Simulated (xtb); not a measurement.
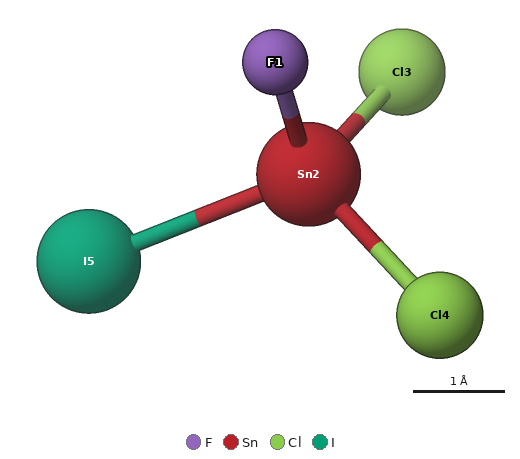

*The structure as given in the input (ball-and-stick view, seen at a tilt; atoms are numbered from 1 in the order of the input). Sticks mark near contacts.*

Bond lengths as drawn: Cl–Sn 2.30 to 2.31 Å, F–Sn 1.92 Å and I–Sn 2.73 Å.

SnICl₂F: geometry relaxation (part 1 of 3)

System: SnICl₂F, SMILES [F][Sn]([Cl])([Cl])[I].
Method: GFN2-xTB (xtb 6.7.1 later snapshot).

Input (geom.xyz)
```
5
start
F     -0.605470    -0.159680     1.876310
Sn    -0.079380    -0.097070     0.030790
Cl     1.888490    -1.286320    -0.219030
Cl    -1.745460    -1.135400    -1.169510
I      0.289040     2.553550    -0.526800
```

Run on 1 thread of Arm Neoverse V2, 24 GiB of memory available, shared host.

Run as:
```bash
xtb geom.xyz --gfn 2 -o extreme --parallel 1 > xtb.out
```

Log
```
* xtb version 6.7.1
   ID    Z sym.   atoms
    1    9 F      1
    2   50 Sn     2
    3   17 Cl     3, 4
    4   53 I      5

           -------------------------------------------------
          |                Calculation Setup                |
           -------------------------------------------------

          program call               : xtb geom.xyz --gfn 2 -o extreme --parallel 1
          coordinate file            : geom.xyz
          omp threads                :                     1

           -------------------------------------------------
          |                 G F N 2 - x T B                 |
           -------------------------------------------------

      * Hamiltonian:
        H0-scaling (s, p, d)           1.850000    2.230000    2.230000
        zeta-weighting                 0.500000
      * Dispersion:
        s8                             2.700000
        a1                             0.520000
        a2                             5.000000
        s9                             5.000000
      * Repulsion:
        kExp                           1.500000    1.000000
        rExp                           1.000000
      * Coulomb:
        alpha                          2.000000
        third order                    shell-resolved
        anisotropic                    true
        a3                             3.000000
        a5                             4.000000
        cn-shift                       1.200000
        cn-exp                         4.000000
        max-rad                        5.000000

          ...................................................
          :                      SETUP                      :
          :.................................................:
          :  # basis functions                  44          :
          :  # atomic orbitals                  40          :
          :  # shells                           14          :
          :  # electrons                        32          :
          :  max. iterations                   250          :
          :  Hamiltonian                  GFN2-xTB          :
          :  restarted?                      false          :
          :  GBSA solvation                  false          :
          :  PC potential                    false          :
          :  electronic temp.          300.0000000     K    :
          :  accuracy                    1.0000000          :
          :  -> integral cutoff          0.2500000E+02      :
          :  -> integral neglect         0.1000000E-07      :
          :  -> SCF convergence          0.1000000E-05 Eh   :
          :  -> wf. convergence          0.1000000E-03 e    :
          :  Broyden damping             0.4000000          :
          :  net charge                          0          :
          :  unpaired electrons                  0          :
          ...................................................

 iter      E             dE          RMSdq      gap      omega  full diag
   1    -17.0455085 -0.170455E+02  0.306E+01    1.96       0.0  T
   2    -15.0578724  0.198764E+01  0.492E+01    6.55       1.0  T
   3    -19.4261890 -0.436832E+01  0.191E+01    2.74       1.0  T
   4    -19.8185255 -0.392337E+00  0.668E+00    2.04       1.0  T
   5    -19.7778620  0.406636E-01  0.115E+01    1.81       1.0  T
   6    -19.8851452 -0.107283E+00  0.444E+00    2.02       1.0  T
   7    -19.9129087 -0.277635E-01  0.117E+00    2.01       1.0  T
   8    -19.9119558  0.952942E-03  0.110E+00    2.02       1.0  T
   9    -19.9133011 -0.134537E-02  0.527E-01    1.98       1.0  T
  10    -19.9130300  0.271124E-03  0.746E-01    1.96       1.0  T
  11    -19.9136453 -0.615255E-03  0.894E-02    1.99       1.0  T
  12    -19.9136489 -0.359418E-05  0.982E-02    2.00       1.0  T
  13    -19.9136528 -0.394871E-05  0.350E-02    1.99       1.3  T
  14    -19.9136539 -0.103647E-05  0.218E-02    1.99       2.0  T
  15    -19.9136545 -0.678419E-06  0.365E-03    1.99      12.2  T
  16    -19.9136546 -0.187619E-07  0.208E-03    1.99      21.5  T
  17    -19.9136546 -0.468065E-08  0.333E-04    1.99     134.5  T
  18    -19.9136546  0.404835E-09  0.655E-04    1.99      68.3  T

   *** convergence criteria satisfied after 18 iterations ***

         #    Occupation            Energy/Eh            Energy/eV
      -------------------------------------------------------------
         1        2.0000           -1.0922518             -29.7217
       ...           ...                  ...                  ...
        10        2.0000           -0.4945710             -13.4580
        11        2.0000           -0.4812438             -13.0953
        12        2.0000           -0.4794017             -13.0452
        13        2.0000           -0.4764195             -12.9640
        14        2.0000           -0.4742772             -12.9057
        15        2.0000           -0.4587594             -12.4835
        16        2.0000           -0.4580027             -12.4629 (HOMO)
        17                         -0.3847248             -10.4689 (LUMO)
        18                         -0.1389427              -3.7808
        19                         -0.1369641              -3.7270
        20                         -0.1284179              -3.4944
        21                         -0.0639086              -1.7390
       ...                                ...                  ...
        40                          0.8268503              22.4997
      -------------------------------------------------------------
                  HL-Gap            0.0732780 Eh            1.9940 eV
             Fermi-level           -0.4213637 Eh          -11.4659 eV

 SCC (total)                   0 d,  0 h,  0 min,  0.007 sec
 SCC setup                      ...        0 min,  0.000 sec (  0.703%)
 Dispersion                     ...        0 min,  0.000 sec (  0.230%)
 classical contributions        ...        0 min,  0.000 sec (  0.048%)
 integral evaluation            ...        0 min,  0.001 sec ( 12.588%)
 iterations                     ...        0 min,  0.005 sec ( 67.413%)
 molecular gradient             ...        0 min,  0.001 sec ( 18.240%)
 printout                       ...        0 min,  0.000 sec (  0.647%)

         :::::::::::::::::::::::::::::::::::::::::::::::::::::
         ::                     SUMMARY                     ::
         :::::::::::::::::::::::::::::::::::::::::::::::::::::
         :: total energy             -19.905702454519 Eh    ::
         :: gradient norm              0.026924091156 Eh/a0 ::
         :: HOMO-LUMO gap              1.993994566285 eV    ::
         ::.................................................::
         :: SCC energy               -19.913649137169 Eh    ::
         :: -> isotropic ES           -0.009366373576 Eh    ::
         :: -> anisotropic ES         -0.001817623669 Eh    ::
         :: -> anisotropic XC         -0.005755721181 Eh    ::
         :: -> dispersion             -0.006175896194 Eh    ::
         :: repulsion energy           0.007946682651 Eh    ::
         :: add. restraining           0.000000000000 Eh    ::
         :: total charge              -0.000000000000 e     ::
         :::::::::::::::::::::::::::::::::::::::::::::::::::::

      -----------------------------------------------------------
     |                   =====================                   |
     |                        A N C O P T                        |
     |                   =====================                   |
     |               Approximate Normal Coordinate               |
     |                Rational Function Optimizer                |
      -----------------------------------------------------------

          ...................................................
          :                      SETUP                      :
          :.................................................:
          :   optimization level           extreme          :
          :   max. optcycles                   200          :
          :   ANC micro-cycles                  20          :
          :   degrees of freedom                 9          :
          :.................................................:
          :   RF solver                   davidson          :
          :   write xtbopt.log                true          :
          :   linear?                        false          :
          :   energy convergence         0.5000000E-07 Eh   :
          :   grad. convergence          0.5000000E-04 Eh/α :
          :   maximum RF displ.          1.0000000          :
          :   Hlow (freq-cutoff)         0.1000000E-01      :
          :   Hmax (freq-cutoff)         5.0000000          :
          :   S6 in model hess.         20.0000000          :
          ...................................................

generating ANC from exact Hessian ...
Using Lindh-Hessian (1995)
 Shifting diagonal of input Hessian by    9.2878483831802423E-003
 Lowest  eigenvalues of input Hessian
    0.000000    0.000000    0.000000    0.000000    0.000000    0.000000
    0.010000    0.010129    0.010663    0.011869    0.012546    0.026186
    0.092344    0.129037    0.527482
 Highest eigenvalues
    0.011869    0.012546    0.026186    0.092344    0.129037    0.527482

........................................................................
.............................. CYCLE    1 ..............................
........................................................................

 iter      E             dE          RMSdq      gap      omega  full diag
   1    -19.9136546 -0.199137E+02  0.426E-04    1.99       0.0  T
   2    -19.9136546  0.370168E-09  0.750E-04    1.99      59.7  T
   3    -19.9136546 -0.600977E-09  0.159E-04    1.99     280.9  T
     SCC iter.                  ...        0 min,  0.001 sec
     gradient                   ...        0 min,  0.001 sec
 * total energy  :   -19.9057025 Eh     change       -0.4997247E-09 Eh
   gradient norm :     0.0269224 Eh/α   predicted     0.0000000E+00 (-100.00%)
   displ. norm   :     0.3746217 α      lambda       -0.5334119E-02
   maximum displ.:     0.3405888 α      in ANC's #6, #4, #1, ...

........................................................................
.............................. CYCLE    2 ..............................
........................................................................

 iter      E             dE          RMSdq      gap      omega  full diag
   1    -19.9097952 -0.199098E+02  0.465E+00    2.54       0.0  T
   2    -19.9141576 -0.436238E-02  0.326E+00    2.53       1.0  T
   3    -19.9166690 -0.251145E-02  0.114E+00    2.58       1.0  T
   4    -19.9145291  0.213992E-02  0.135E+00    2.62       1.0  T
   5    -19.9174898 -0.296073E-02  0.814E-01    2.59       1.0  T
   6    -19.9177182 -0.228418E-03  0.442E-01    2.58       1.0  T
   7    -19.9179453 -0.227018E-03  0.791E-02    2.59       1.0  T
   8    -19.9179482 -0.298108E-05  0.395E-02    2.59       1.1  T
   9    -19.9179488 -0.595935E-06  0.358E-02    2.59       1.2  T
  10    -19.9179505 -0.164555E-05  0.110E-02    2.59       4.1  T
  11    -19.9179507 -0.263893E-06  0.517E-03    2.59       8.6  T
  12    -19.9179508 -0.128067E-07  0.132E-03    2.59      33.8  T
  13    -19.9179508 -0.155123E-08  0.625E-04    2.59      71.5  T
  14    -19.9179508 -0.391690E-09  0.445E-04    2.59     100.6  T
     SCC iter.                  ...        0 min,  0.003 sec
     gradient                   ...        0 min,  0.001 sec
 * total energy  :   -19.8955354 Eh     change        0.1016702E-01 Eh
   gradient norm :     0.1047667 Eh/α   predicted    -0.3041359E-02 (-129.91%)
   displ. norm   :     0.2792916 α      lambda       -0.2806669E-01
   maximum displ.:     0.2655862 α      in ANC's #6, #7, #3, ...

........................................................................
.............................. CYCLE    3 ..............................
........................................................................
```

The xtb run behind this (5 atoms in its input) took 0.07 s on one thread of Arm Neoverse V2. The machine was shared, so the time is rough.
